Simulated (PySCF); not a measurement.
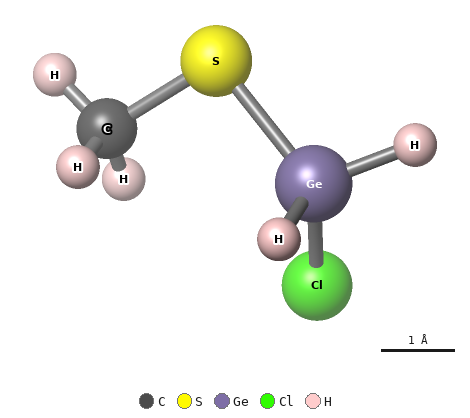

*The structure as given in the input (ball-and-stick view, seen at a tilt). Sticks mark near contacts.*

Bond lengths as drawn: Cl–Ge 2.11 Å, C–H 1.08 to 1.09 Å, C–S 1.83 Å, Ge–H 1.51 to 1.52 Å and Ge–S 2.21 Å.

# CH5ClGeS: NMR shielding calculation

CH5ClGeS, computed with GIAO wB97X-D/def2-SVPD NMR shielding, non-relativistic, IEF-PCM water (PySCF 2.14.0).

The geometry comes from this level: GFN2-xTB. It belongs to a series of runs on one base structure; here: solvent water; wB97X-D/def2-SVPD; guess sap. Figures and captions count atoms from 1; the log counts them from 0 in places.

### Input file
```
{"job": {"kind": "nmr", "xc": "wB97X-D", "basis": "def2-SVPD", "solvent": "water", "pop": false, "scf": {"guess": "sap"}}, "charge": 0, "multiplicity": 1}
C     -1.514809     0.428116    -0.096352
S     -0.289983    -0.045051    -1.368756
Ge     1.492973    -0.333029    -0.089768
Cl     1.030043    -1.638732     1.505094
H     -1.587859    -0.351205     0.657023
H     -2.461857     0.532666    -0.614560
H     -1.232920     1.374612     0.355487
H      1.969504     0.964605     0.546826
H      2.608469    -0.925988    -0.920175
```

The first line tells a small driver script what to run in PySCF; the rest is the geometry in Å.

Launched with:
```bash
OMP_NUM_THREADS=1 python <driver script> task.json out
```

### Output
```
final grid: 74600 points
cycle   1  E = -2975.0246623736  dE = -4.690e-01  |g| = 1.865e+00  |ddm| = 5.644e+00
cycle   2  E = -2975.1647251978  dE = -1.401e-01  |g| = 1.947e+00  |ddm| = 4.856e+00
cycle   3  E = -2976.0677731150  dE = -9.030e-01  |g| = 1.318e-01  |ddm| = 3.239e+00
cycle   4  E = -2976.0732673173  dE = -5.494e-03  |g| = 6.693e-02  |ddm| = 3.793e-01
cycle   5  E = -2976.0745732589  dE = -1.306e-03  |g| = 1.053e-02  |ddm| = 1.167e-01
cycle   6  E = -2976.0746415876  dE = -6.833e-05  |g| = 4.551e-03  |ddm| = 3.506e-02
cycle   7  E = -2976.0746488849  dE = -7.297e-06  |g| = 1.537e-03  |ddm| = 1.052e-02
cycle   8  E = -2976.0746499225  dE = -1.038e-06  |g| = 4.843e-04  |ddm| = 5.572e-03
cycle   9  E = -2976.0746500086  dE = -8.610e-08  |g| = 1.346e-04  |ddm| = 1.707e-03
cycle  10  E = -2976.0746500167  dE = -8.130e-09  |g| = 2.758e-05  |ddm| = 4.769e-04
cycle  11  E = -2976.0746500174  dE = -7.171e-10  |g| = 1.029e-05  |ddm| = 1.153e-04
converged SCF energy = -2976.0746500174

GIAO shielding tensors (ppm)
atom      isotropic    diamagn.    paramagn.     s11        s22        s33       span
  0 C      182.149     245.621     -63.472    173.496    175.624    197.326     23.830
  1 S      681.219    1055.083    -373.864    595.952    670.558    777.147    181.196
  2 Ge    1462.365    2749.541   -1287.176   1310.432   1497.820   1578.844    268.411
  3 Cl    1018.184    1145.623    -127.439    911.660   1066.522   1076.370    164.710
  4 H       29.398      30.208      -0.810     22.681     29.733     35.781     13.100
  5 H       29.605      26.891       2.715     23.768     26.624     38.424     14.656
  6 H       29.560      29.434       0.126     24.212     26.918     37.552     13.340
  7 H       25.623      26.595      -0.971     18.197     21.164     37.508     19.311
  8 H       25.886      25.481       0.405     18.707     20.834     38.118     19.411
```

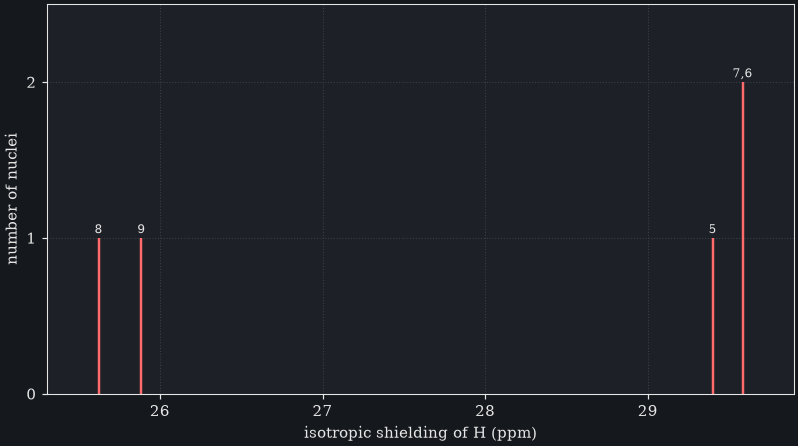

*Isotropic shieldings of the hydrogen nuclei in this fixed geometry, labelled by atom number; shielding grows to the right, so chemical shift grows to the left.*

The least shielded is H8 (25.6 ppm), the most shielded H6 (29.6 ppm).

### Key numbers

```json
{"quantity": "outcome", "value": "converged"}
{"quantity": "total energy", "value": "−2976.074650 hartree"}
{"quantity": "HOMO", "value": "−9.03 eV"}
{"quantity": "LUMO", "value": "1.14 eV"}
{"quantity": "dipole moment", "value": "1.90 D"}
{"quantity": "isotropic shielding, C", "value": "182.1 ppm"}
{"quantity": "isotropic shielding, S", "value": "681.2 ppm"}
{"quantity": "isotropic shielding, Ge", "value": "1462.4 ppm"}
{"quantity": "isotropic shielding, Cl", "value": "1018.2 ppm"}
{"quantity": "isotropic shielding, H", "value": "25.6 to 29.6 ppm"}
{"quantity": "hardware", "value": "1 CPU thread, shared host"}
{"quantity": "wall time", "value": "13 s"}
{"quantity": "peak memory", "value": "0.9 GiB"}
```

### Remarks

Settings chosen away from the usual ones: solvent water; wB97X-D/def2-SVPD; guess sap. Spin–orbit coupling is left out, which matters for the heavy atoms.

Hardware used: one thread of Arm Neoverse V2. The machine was shared with other jobs.
